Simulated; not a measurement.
## CH₆ClNOSi: molecular dynamics (part 1 of 2)

System: CH₆ClNOSi.
Method: RKS PBE/cc-pVDZ.

It belongs to a series of runs on one base structure; here: dynamics from the last frame of an earlier run. Figures and captions count atoms from 1; the log counts them from 0 in places.

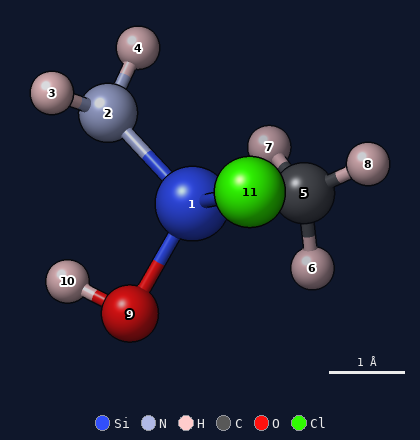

*The structure as given in the input (ball-and-stick view, seen at a tilt; atoms are numbered from 1 in the order of the input).*

The input
```yaml
crystal:
  periodic: [false, false, false]
  atoms:
    - { symbol: Si, position_ang: [-0.062704, 0.018989, 0.075935] }
    - { symbol: "N", position_ang: [0.120625, 0.212418, 1.817742] }
    - { symbol: H, position_ang: [-0.682984, 0.003702, 2.382607] }
    - { symbol: H, position_ang: [0.947864, -0.230173, 2.266445] }
    - { symbol: C, position_ang: [1.755185, 0.029674, -0.563762] }
    - { symbol: H, position_ang: [1.770524, 0.830468, -1.288892] }
    - { symbol: H, position_ang: [2.23175, 0.362985, 0.334965] }
    - { symbol: H, position_ang: [2.070985, -0.888075, -0.929002] }
    - { symbol: O, position_ang: [-0.961385, 1.365533, -0.418656] }
    - { symbol: H, position_ang: [-1.042002, 1.736901, 0.513148] }
    - { symbol: Cl, position_ang: [-0.963035, -1.681791, -0.693963] }
basis:
  gaussian: { orbitals: cc-pVDZ }
hamiltonian:
  xc: pbe
md:
  timestep: 0.5
  n_steps: 100
  ensemble: nve
  temperature: 500.0
  initial_velocities: maxwell_boltzmann
  seed: 235120
```

Machine: 2 threads of Intel Xeon (Sapphire Rapids), 32 GiB of memory available, shared host.

Command:
```bash
dft run input.yaml --threads 2 --pin off --max-ram 3072MiB --backend cpu --events-out ev --progress --plain --runs-dir out
```

The program's output
```
Engine: dft, x86_64-unknown-linux-gnu
Functional definition: PBE
  parameter kappa = 0.804
  parameter beta = 0.06672455060314922
  exchange = pbe_x(kappa = kappa, mu = beta*pi^2/3)
  correlation = pbe_c(beta = beta)
1363 factors; their error is unknown
mean field evaluation 1: about -25044.4356 eV, gradient 8.9e1 eV
mean field evaluation 2: about -25006.0760 eV, gradient 1.5e2 eV
mean field evaluation 4: about -25060.5289 eV, gradient 1.1e1 eV
mean field evaluation 8: about -25060.8013 eV, gradient 5.7e-2 eV
mean field evaluation 16: about -25060.7475 eV, gradient 4.8e-5 eV
mean field -25060.74753723 eV, -920.9654852083 hartree, gradient 4.8e-5 eV, S^2 0.000000; 0 other end points of the search recorded, 0 dependent functions left out
the calculation of the forces begins
reference -25060.74757254 eV, -920.9654865061 hartree; 29, 29 occupied and 79, 79 virtual orbitals, 1363 factors
md step     0: t =     0.00 fs  T =   500.0 K  F+E_penalty+E_count = -25060.74753723 eV  E_kin = 0.581670 eV  conserved = -25060.16586723 eV  (28 SCF iters)
these checks for a lower state are left out or cut short: starts, cluster_reference, orbital_swaps, neighbouring_geometries, increment
1363 factors; their error is unknown
mean field -25060.78331697 eV, -920.9668000896 hartree, gradient 1.7e-5 eV, S^2 0.000000; 0 other end points of the search recorded, 0 dependent functions left out
the calculation of the forces begins
reference -25060.78335239 eV, -920.9668013914 hartree; 29, 29 occupied and 79, 79 virtual orbitals, 1363 factors
md step     1: t =     0.50 fs  T =   530.6 K  F+E_penalty+E_count = -25060.78331697 eV  E_kin = 0.617216 eV  conserved = -25060.16610114 eV  (31 SCF iters)
[... from here on the SCF iterations and repeated set-up lines of each step are left out, up to the last step ...]
md step     2: t =     1.00 fs  T =   557.8 K  F+E_penalty+E_count = -25060.81529341 eV  E_kin = 0.648969 eV  conserved = -25060.16632452 eV  (30 SCF iters)
md step     3: t =     1.50 fs  T =   578.6 K  F+E_penalty+E_count = -25060.83959009 eV  E_kin = 0.673157 eV  conserved = -25060.16643287 eV  (30 SCF iters)
md step     4: t =     2.00 fs  T =   591.0 K  F+E_penalty+E_count = -25060.85397363 eV  E_kin = 0.687565 eV  conserved = -25060.16640863 eV  (31 SCF iters)
md step     5: t =     2.50 fs  T =   594.8 K  F+E_penalty+E_count = -25060.85820350 eV  E_kin = 0.691906 eV  conserved = -25060.16629782 eV  (31 SCF iters)
md step     6: t =     3.00 fs  T =   590.7 K  F+E_penalty+E_count = -25060.85340532 eV  E_kin = 0.687228 eV  conserved = -25060.16617743 eV  (30 SCF iters)
md step     7: t =     3.50 fs  T =   580.1 K  F+E_penalty+E_count = -25060.84096785 eV  E_kin = 0.674852 eV  conserved = -25060.16611569 eV  (30 SCF iters)
md step     8: t =     4.00 fs  T =   563.5 K  F+E_penalty+E_count = -25060.82161031 eV  E_kin = 0.655501 eV  conserved = -25060.16610937 eV  (30 SCF iters)
md step     9: t =     4.50 fs  T =   541.1 K  F+E_penalty+E_count = -25060.79553589 eV  E_kin = 0.629500 eV  conserved = -25060.16603550 eV  (30 SCF iters)
md step    10: t =     5.00 fs  T =   514.6 K  F+E_penalty+E_count = -25060.76430937 eV  E_kin = 0.598618 eV  conserved = -25060.16569095 eV  (30 SCF iters)
md step    11: t =     5.50 fs  T =   488.8 K  F+E_penalty+E_count = -25060.73368840 eV  E_kin = 0.568695 eV  conserved = -25060.16499308 eV  (30 SCF iters)
md step    12: t =     6.00 fs  T =   472.9 K  F+E_penalty+E_count = -25060.71439821 eV  E_kin = 0.550152 eV  conserved = -25060.16424651 eV  (30 SCF iters)
md step    13: t =     6.50 fs  T =   475.5 K  F+E_penalty+E_count = -25060.71727240 eV  E_kin = 0.553159 eV  conserved = -25060.16411363 eV  (30 SCF iters)
md step    14: t =     7.00 fs  T =   497.4 K  F+E_penalty+E_count = -25060.74366822 eV  E_kin = 0.578615 eV  conserved = -25060.16505349 eV  (30 SCF iters)
md step    15: t =     7.50 fs  T =   526.5 K  F+E_penalty+E_count = -25060.77923562 eV  E_kin = 0.612498 eV  conserved = -25060.16673769 eV  (30 SCF iters)
md step    16: t =     8.00 fs  T =   542.2 K  F+E_penalty+E_count = -25060.79899367 eV  E_kin = 0.630785 eV  conserved = -25060.16820896 eV  (31 SCF iters)
md step    17: t =     8.50 fs  T =   526.8 K  F+E_penalty+E_count = -25060.78142989 eV  E_kin = 0.612821 eV  conserved = -25060.16860918 eV  (31 SCF iters)
md step    18: t =     9.00 fs  T =   475.9 K  F+E_penalty+E_count = -25060.72132616 eV  E_kin = 0.553630 eV  conserved = -25060.16769580 eV  (30 SCF iters)
md step    19: t =     9.50 fs  T =   401.9 K  F+E_penalty+E_count = -25060.63348222 eV  E_kin = 0.467592 eV  conserved = -25060.16588973 eV  (31 SCF iters)
md step    20: t =    10.00 fs  T =   328.6 K  F+E_penalty+E_count = -25060.54626294 eV  E_kin = 0.382232 eV  conserved = -25060.16403097 eV  (31 SCF iters)
md step    21: t =    10.50 fs  T =   280.0 K  F+E_penalty+E_count = -25060.48871160 eV  E_kin = 0.325756 eV  conserved = -25060.16295601 eV  (30 SCF iters)
md step    22: t =    11.00 fs  T =   270.5 K  F+E_penalty+E_count = -25060.47776343 eV  E_kin = 0.314706 eV  conserved = -25060.16305701 eV  (30 SCF iters)
md step    23: t =    11.50 fs  T =   299.1 K  F+E_penalty+E_count = -25060.51209865 eV  E_kin = 0.347959 eV  conserved = -25060.16413979 eV  (30 SCF iters)
md step    24: t =    12.00 fs  T =   351.7 K  F+E_penalty+E_count = -25060.57480568 eV  E_kin = 0.409136 eV  conserved = -25060.16566929 eV  (31 SCF iters)
md step    25: t =    12.50 fs  T =   407.8 K  F+E_penalty+E_count = -25060.64146825 eV  E_kin = 0.474356 eV  conserved = -25060.16711255 eV  (31 SCF iters)
md step    26: t =    13.00 fs  T =   447.5 K  F+E_penalty+E_count = -25060.68868072 eV  E_kin = 0.520593 eV  conserved = -25060.16808811 eV  (31 SCF iters)
md step    27: t =    13.50 fs  T =   457.5 K  F+E_penalty+E_count = -25060.70051802 eV  E_kin = 0.532191 eV  conserved = -25060.16832667 eV  (31 SCF iters)
md step    28: t =    14.00 fs  T =   434.5 K  F+E_penalty+E_count = -25060.67313135 eV  E_kin = 0.505487 eV  conserved = -25060.16764391 eV  (31 SCF iters)
md step    29: t =    14.50 fs  T =   388.0 K  F+E_penalty+E_count = -25060.61747627 eV  E_kin = 0.451367 eV  conserved = -25060.16610893 eV  (31 SCF iters)
md step    30: t =    15.00 fs  T =   338.1 K  F+E_penalty+E_count = -25060.55761708 eV  E_kin = 0.393315 eV  conserved = -25060.16430216 eV  (30 SCF iters)
md step    31: t =    15.50 fs  T =   307.9 K  F+E_penalty+E_count = -25060.52137801 eV  E_kin = 0.358206 eV  conserved = -25060.16317214 eV  (31 SCF iters)
md step    32: t =    16.00 fs  T =   311.9 K  F+E_penalty+E_count = -25060.52610559 eV  E_kin = 0.362809 eV  conserved = -25060.16329634 eV  (31 SCF iters)
md step    33: t =    16.50 fs  T =   348.8 K  F+E_penalty+E_count = -25060.57013178 eV  E_kin = 0.405771 eV  conserved = -25060.16436060 eV  (31 SCF iters)
md step    34: t =    17.00 fs  T =   405.3 K  F+E_penalty+E_count = -25060.63709173 eV  E_kin = 0.471503 eV  conserved = -25060.16558915 eV  (30 SCF iters)
md step    35: t =    17.50 fs  T =   464.9 K  F+E_penalty+E_count = -25060.70731028 eV  E_kin = 0.540835 eV  conserved = -25060.16647571 eV  (30 SCF iters)
md step    36: t =    18.00 fs  T =   514.9 K  F+E_penalty+E_count = -25060.76592627 eV  E_kin = 0.598978 eV  conserved = -25060.16694811 eV  (30 SCF iters)
md step    37: t =    18.50 fs  T =   548.1 K  F+E_penalty+E_count = -25060.80474218 eV  E_kin = 0.637640 eV  conserved = -25060.16710199 eV  (30 SCF iters)
md step    38: t =    19.00 fs  T =   562.3 K  F+E_penalty+E_count = -25060.82116370 eV  E_kin = 0.654176 eV  conserved = -25060.16698803 eV  (29 SCF iters)
md step    39: t =    19.50 fs  T =   559.4 K  F+E_penalty+E_count = -25060.81736300 eV  E_kin = 0.650759 eV  conserved = -25060.16660403 eV  (29 SCF iters)
md step    40: t =    20.00 fs  T =   545.0 K  F+E_penalty+E_count = -25060.80001829 eV  E_kin = 0.634033 eV  conserved = -25060.16598577 eV  (30 SCF iters)
md step    41: t =    20.50 fs  T =   527.9 K  F+E_penalty+E_count = -25060.77940790 eV  E_kin = 0.614113 eV  conserved = -25060.16529482 eV  (30 SCF iters)
md step    42: t =    21.00 fs  T =   517.3 K  F+E_penalty+E_count = -25060.76666563 eV  E_kin = 0.601838 eV  conserved = -25060.16482721 eV  (31 SCF iters)
md step    43: t =    21.50 fs  T =   519.5 K  F+E_penalty+E_count = -25060.76919497 eV  E_kin = 0.604309 eV  conserved = -25060.16488603 eV  (30 SCF iters)
md step    44: t =    22.00 fs  T =   533.6 K  F+E_penalty+E_count = -25060.78627167 eV  E_kin = 0.620743 eV  conserved = -25060.16552913 eV  (30 SCF iters)
md step    45: t =    22.50 fs  T =   551.9 K  F+E_penalty+E_count = -25060.80847050 eV  E_kin = 0.642070 eV  conserved = -25060.16640080 eV  (31 SCF iters)
md step    46: t =    23.00 fs  T =   564.0 K  F+E_penalty+E_count = -25060.82308337 eV  E_kin = 0.656171 eV  conserved = -25060.16691282 eV  (31 SCF iters)
md step    47: t =    23.50 fs  T =   563.8 K  F+E_penalty+E_count = -25060.82262625 eV  E_kin = 0.655876 eV  conserved = -25060.16675053 eV  (31 SCF iters)
md step    48: t =    24.00 fs  T =   552.7 K  F+E_penalty+E_count = -25060.80919873 eV  E_kin = 0.642979 eV  conserved = -25060.16621955 eV  (30 SCF iters)
md step    49: t =    24.50 fs  T =   536.5 K  F+E_penalty+E_count = -25060.79004251 eV  E_kin = 0.624111 eV  conserved = -25060.16593130 eV  (30 SCF iters)
md step    50: t =    25.00 fs  T =   518.2 K  F+E_penalty+E_count = -25060.76894579 eV  E_kin = 0.602858 eV  conserved = -25060.16608762 eV  (30 SCF iters)
md step    51: t =    25.50 fs  T =   496.0 K  F+E_penalty+E_count = -25060.74334770 eV  E_kin = 0.577039 eV  conserved = -25060.16630915 eV  (30 SCF iters)
md step    52: t =    26.00 fs  T =   467.1 K  F+E_penalty+E_count = -25060.70956531 eV  E_kin = 0.543377 eV  conserved = -25060.16618824 eV  (29 SCF iters)
md step    53: t =    26.50 fs  T =   432.4 K  F+E_penalty+E_count = -25060.66873676 eV  E_kin = 0.503020 eV  conserved = -25060.16571675 eV  (30 SCF iters)
md step    54: t =    27.00 fs  T =   397.3 K  F+E_penalty+E_count = -25060.62731423 eV  E_kin = 0.462155 eV  conserved = -25060.16515881 eV  (30 SCF iters)
md step    55: t =    27.50 fs  T =   368.5 K  F+E_penalty+E_count = -25060.59343766 eV  E_kin = 0.428695 eV  conserved = -25060.16474244 eV  (30 SCF iters)
md step    56: t =    28.00 fs  T =   351.5 K  F+E_penalty+E_count = -25060.57349958 eV  E_kin = 0.408967 eV  conserved = -25060.16453247 eV  (30 SCF iters)
md step    57: t =    28.50 fs  T =   349.4 K  F+E_penalty+E_count = -25060.57091903 eV  E_kin = 0.406415 eV  conserved = -25060.16450367 eV  (30 SCF iters)
md step    58: t =    29.00 fs  T =   362.4 K  F+E_penalty+E_count = -25060.58626150 eV  E_kin = 0.421600 eV  conserved = -25060.16466169 eV  (29 SCF iters)
md step    59: t =    29.50 fs  T =   388.5 K  F+E_penalty+E_count = -25060.61703086 eV  E_kin = 0.451949 eV  conserved = -25060.16508230 eV  (31 SCF iters)
md step    60: t =    30.00 fs  T =   421.9 K  F+E_penalty+E_count = -25060.65662111 eV  E_kin = 0.490805 eV  conserved = -25060.16581570 eV  (31 SCF iters)
md step    61: t =    30.50 fs  T =   453.1 K  F+E_penalty+E_count = -25060.69382658 eV  E_kin = 0.527099 eV  conserved = -25060.16672770 eV  (31 SCF iters)
md step    62: t =    31.00 fs  T =   470.8 K  F+E_penalty+E_count = -25060.71514247 eV  E_kin = 0.547700 eV  conserved = -25060.16744218 eV  (30 SCF iters)
md step    63: t =    31.50 fs  T =   466.8 K  F+E_penalty+E_count = -25060.71052688 eV  E_kin = 0.543022 eV  conserved = -25060.16750493 eV  (31 SCF iters)
md step    64: t =    32.00 fs  T =   441.3 K  F+E_penalty+E_count = -25060.68010683 eV  E_kin = 0.513407 eV  conserved = -25060.16669936 eV  (30 SCF iters)
md step    65: t =    32.50 fs  T =   405.5 K  F+E_penalty+E_count = -25060.63709917 eV  E_kin = 0.471783 eV  conserved = -25060.16531657 eV  (30 SCF iters)
md step    66: t =    33.00 fs  T =   377.3 K  F+E_penalty+E_count = -25060.60306842 eV  E_kin = 0.438941 eV  conserved = -25060.16412692 eV  (30 SCF iters)
md step    67: t =    33.50 fs  T =   371.6 K  F+E_penalty+E_count = -25060.59624462 eV  E_kin = 0.432341 eV  conserved = -25060.16390361 eV  (30 SCF iters)
md step    68: t =    34.00 fs  T =   391.4 K  F+E_penalty+E_count = -25060.62009228 eV  E_kin = 0.455313 eV  conserved = -25060.16477969 eV  (31 SCF iters)
md step    69: t =    34.50 fs  T =   425.7 K  F+E_penalty+E_count = -25060.66130566 eV  E_kin = 0.495177 eV  conserved = -25060.16612881 eV  (31 SCF iters)
md step    70: t =    35.00 fs  T =   457.1 K  F+E_penalty+E_count = -25060.69887684 eV  E_kin = 0.531728 eV  conserved = -25060.16714912 eV  (31 SCF iters)
md step    71: t =    35.50 fs  T =   471.6 K  F+E_penalty+E_count = -25060.71608342 eV  E_kin = 0.548626 eV  conserved = -25060.16745778 eV  (31 SCF iters)
md step    72: t =    36.00 fs  T =   463.8 K  F+E_penalty+E_count = -25060.70675841 eV  E_kin = 0.539608 eV  conserved = -25060.16715007 eV  (31 SCF iters)
md step    73: t =    36.50 fs  T =   436.6 K  F+E_penalty+E_count = -25060.67446201 eV  E_kin = 0.507948 eV  conserved = -25060.16651389 eV  (31 SCF iters)
md step    74: t =    37.00 fs  T =   397.7 K  F+E_penalty+E_count = -25060.62842423 eV  E_kin = 0.462645 eV  conserved = -25060.16577881 eV  (31 SCF iters)
md step    75: t =    37.50 fs  T =   356.7 K  F+E_penalty+E_count = -25060.57999167 eV  E_kin = 0.414939 eV  conserved = -25060.16505249 eV  (31 SCF iters)
md step    76: t =    38.00 fs  T =   323.5 K  F+E_penalty+E_count = -25060.54070799 eV  E_kin = 0.376316 eV  conserved = -25060.16439213 eV  (31 SCF iters)
md step    77: t =    38.50 fs  T =   307.0 K  F+E_penalty+E_count = -25060.52109425 eV  E_kin = 0.357183 eV  conserved = -25060.16391169 eV  (29 SCF iters)
md step    78: t =    39.00 fs  T =   313.6 K  F+E_penalty+E_count = -25060.52864772 eV  E_kin = 0.364827 eV  conserved = -25060.16382033 eV  (31 SCF iters)
md step    79: t =    39.50 fs  T =   344.1 K  F+E_penalty+E_count = -25060.56461679 eV  E_kin = 0.400299 eV  conserved = -25060.16431762 eV  (31 SCF iters)
md step    80: t =    40.00 fs  T =   391.8 K  F+E_penalty+E_count = -25060.62118296 eV  E_kin = 0.455799 eV  conserved = -25060.16538375 eV  (31 SCF iters)
md step    81: t =    40.50 fs  T =   443.1 K  F+E_penalty+E_count = -25060.68208965 eV  E_kin = 0.515446 eV  conserved = -25060.16664335 eV  (31 SCF iters)
md step    82: t =    41.00 fs  T =   482.3 K  F+E_penalty+E_count = -25060.72852260 eV  E_kin = 0.561034 eV  conserved = -25060.16748891 eV  (30 SCF iters)
md step    83: t =    41.50 fs  T =   499.2 K  F+E_penalty+E_count = -25060.74821911 eV  E_kin = 0.580759 eV  conserved = -25060.16745992 eV  (31 SCF iters)
md step    84: t =    42.00 fs  T =   494.7 K  F+E_penalty+E_count = -25060.74210886 eV  E_kin = 0.575471 eV  conserved = -25060.16663760 eV  (31 SCF iters)
md step    85: t =    42.50 fs  T =   479.0 K  F+E_penalty+E_count = -25060.72288779 eV  E_kin = 0.557242 eV  conserved = -25060.16564592 eV  (30 SCF iters)
md step    86: t =    43.00 fs  T =   464.8 K  F+E_penalty+E_count = -25060.70582554 eV  E_kin = 0.540715 eV  conserved = -25060.16511025 eV  (29 SCF iters)
md step    87: t =    43.50 fs  T =   459.4 K  F+E_penalty+E_count = -25060.69958227 eV  E_kin = 0.534453 eV  conserved = -25060.16512935 eV  (29 SCF iters)
md step    88: t =    44.00 fs  T =   463.3 K  F+E_penalty+E_count = -25060.70441772 eV  E_kin = 0.539026 eV  conserved = -25060.16539130 eV  (31 SCF iters)
md step    89: t =    44.50 fs  T =   473.4 K  F+E_penalty+E_count = -25060.71640922 eV  E_kin = 0.550756 eV  conserved = -25060.16565280 eV  (30 SCF iters)
md step    90: t =    45.00 fs  T =   485.8 K  F+E_penalty+E_count = -25060.73110171 eV  E_kin = 0.565177 eV  conserved = -25060.16592502 eV  (30 SCF iters)
md step    91: t =    45.50 fs  T =   496.3 K  F+E_penalty+E_count = -25060.74370529 eV  E_kin = 0.577416 eV  conserved = -25060.16628881 eV  (29 SCF iters)
md step    92: t =    46.00 fs  T =   499.9 K  F+E_penalty+E_count = -25060.74820383 eV  E_kin = 0.581523 eV  conserved = -25060.16668129 eV  (31 SCF iters)
md step    93: t =    46.50 fs  T =   491.3 K  F+E_penalty+E_count = -25060.73838985 eV  E_kin = 0.571500 eV  conserved = -25060.16689031 eV  (30 SCF iters)
md step    94: t =    47.00 fs  T =   467.9 K  F+E_penalty+E_count = -25060.71099551 eV  E_kin = 0.544279 eV  conserved = -25060.16671680 eV  (30 SCF iters)
md step    95: t =    47.50 fs  T =   431.9 K  F+E_penalty+E_count = -25060.66859803 eV  E_kin = 0.502452 eV  conserved = -25060.16614583 eV  (30 SCF iters)
md step    96: t =    48.00 fs  T =   390.6 K  F+E_penalty+E_count = -25060.61977491 eV  E_kin = 0.454368 eV  conserved = -25060.16540657 eV  (31 SCF iters)
md step    97: t =    48.50 fs  T =   353.1 K  F+E_penalty+E_count = -25060.57562911 eV  E_kin = 0.410757 eV  conserved = -25060.16487246 eV  (29 SCF iters)
md step    98: t =    49.00 fs  T =   326.2 K  F+E_penalty+E_count = -25060.54426376 eV  E_kin = 0.379452 eV  conserved = -25060.16481225 eV  (30 SCF iters)
md step    99: t =    49.50 fs  T =   311.0 K  F+E_penalty+E_count = -25060.52693868 eV  E_kin = 0.361799 eV  conserved = -25060.16514018 eV  (30 SCF iters)
these checks for a lower state are left out or cut short: starts, cluster_reference, orbital_swaps, neighbouring_geometries, increment
1363 factors; their error is unknown
mean field -25060.51943256 eV, -920.9571025166 hartree, gradient 2.2e-5 eV, S^2 0.000000; 0 other end points of the search recorded, 0 dependent functions left out
the calculation of the forces begins
reference -25060.51946882 eV, -920.9571038491 hartree; 29, 29 occupied and 79, 79 virtual orbitals, 1363 factors
1363 factors; their error is unknown
mean field evaluation 832: about -25060.5194 eV, gradient 4.5e-5 eV
mean field -25060.51943256 eV, -920.9571025166 hartree, gradient 2.2e-5 eV, S^2 0.000000; 1 other end points of the search recorded, 0 dependent functions left out
the calculation of the forces begins
reference -25060.51946882 eV, -920.9571038491 hartree; 29, 29 occupied and 79, 79 virtual orbitals, 1363 factors
md step   100: t =    50.00 fs  T =   304.3 K  F+E_penalty+E_count = -25060.51943256 eV  E_kin = 0.354002 eV  conserved = -25060.16543072 eV  (29 SCF iters)
```

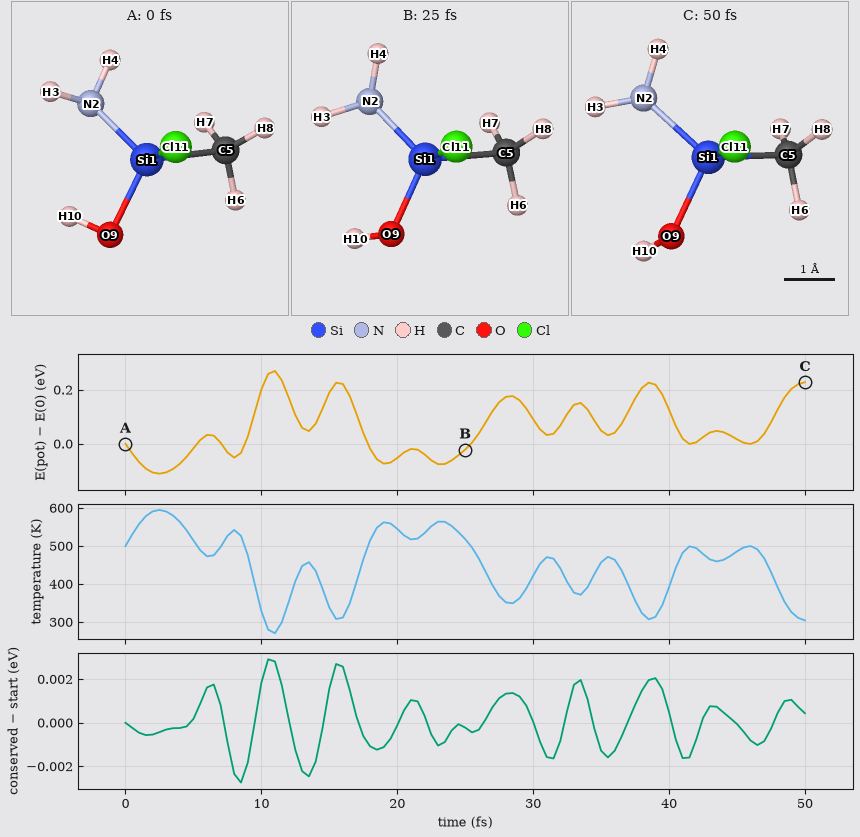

*Frames of the molecular dynamics (ball-and-stick, seen at a tilt) above the curves, on which the letters mark them.*

The trajectory kept here has 101 frames over 50 fs. The temperature starts at 500 K, ranges from 271 to 595 K and averages 420 K over the second half. The potential energy ends 0.228 eV above its first value. The conserved quantity stays within 0.0057 eV. After an unweighted best fit of the last frame on the first, the root-mean-square displacement is 0.40 Å, and H4 has moved furthest (0.79 Å).

Run time: the PBE/cc-pVDZ dynamics run behind this (11 atoms in its input) took 2.9 min (wall time) on 2 threads of Intel Xeon Platinum 8488C (Sapphire Rapids). The machine was shared, and the program was a development build.
